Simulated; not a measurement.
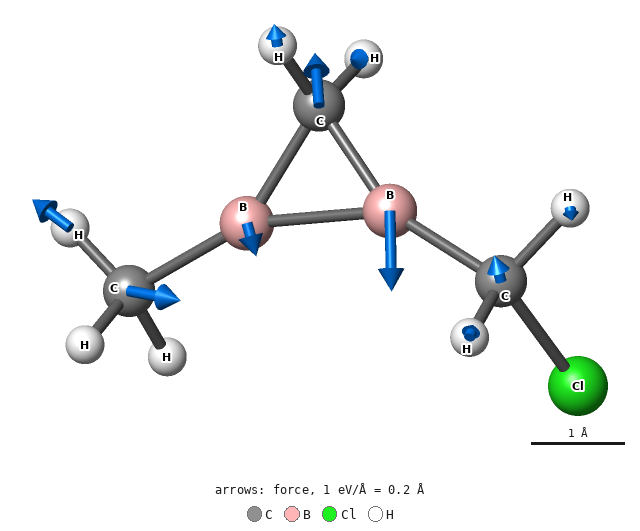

Starting geometry of C$_{3}$H$_{7}$B$_{2}$Cl (coarse preliminary run) with the computed forces as blue arrows. Style: ball-and-stick. Shown from a free direction.

The start comes from a force field.

The calculation used an electronic-structure code, RKS PBE-D4/def2-SVP.

The input:
```yaml
crystal:
  periodic: [false, false, false]
  atoms:
    - {symbol: C, position_ang: [-0.411900, -2.293800, 0.523500]}
    - {symbol: B, position_ang: [0.203100, -0.870300, 0.117700]}
    - {symbol: C, position_ang: [1.398200, 0.007900, -0.241900]}
    - {symbol: B, position_ang: [0.203200, 0.845800, -0.257000]}
    - {symbol: C, position_ang: [-0.660400, 2.184200, -0.475600]}
    - {symbol: Cl, position_ang: [-1.504100, 2.632600, 1.047800]}
    - {symbol: H, position_ang: [-1.167200, -2.536900, -0.264200]}
    - {symbol: H, position_ang: [-0.939800, -2.126700, 1.480200]}
    - {symbol: H, position_ang: [0.328500, -3.011700, 0.633100]}
    - {symbol: H, position_ang: [2.097700, 0.226500, 0.656300]}
    - {symbol: H, position_ang: [1.856300, -0.191800, -1.207600]}
    - {symbol: H, position_ang: [0.069500, 3.006400, -0.708100]}
    - {symbol: H, position_ang: [-1.452700, 2.093000, -1.289400]}
basis:
  gaussian: {orbitals: def2-SVP}
hamiltonian: {xc: pbe, dispersion: d4}
relax: {f_tol: 0.03, max_steps: 200}
```

Command:
```bash
dft run in.yaml --threads 4 --pin off --events-out ev --progress --plain --max-ram 10444MiB
```

Question: Is this structure relaxed? If not, where do the atoms go?

Answer: It isn't relaxed: the largest force vector, on B4, is 4.36 eV/Å. The final displacements have little in common with the starting forces (cosine between the two patterns 0.15). The energy falls by 135.6 kJ/mol in 41 accepted moves (43 points after the start). Largest force component: 4.3 eV/Å at the start, 0.016 eV/Å at the end. The line search rejected the trial steps at points 29, 34 of the run, counted from 0. The largest move after the best rigid fit is that of H10, 1.88 Å. Largest moves by element: H 1.88 Å, Cl 0.85 Å, C 0.46 Å, B 0.28 Å. Near-neighbour distances that change, for instance: B2–H10 2.254 → 1.524 Å, B2–B4 1.757 → 1.564 Å, B2–C3 1.526 → 1.645 Å, C1–H9 1.037 → 1.109 Å. Among the angles between lasting bonds that change: B2–C3–H10 113.5° → 63.3°, B2–C3–H11 115.7° → 164.3°, C3–B4–C5 156.8° → 133.6°. Among other motions, torsion angles change about B4–C5 by about 60°.

Cost: the run behind this (13 atoms in its input) needed 69 s (wall time) on 4 threads of Arm Neoverse V1. The host was shared with other jobs. The program was a development build.
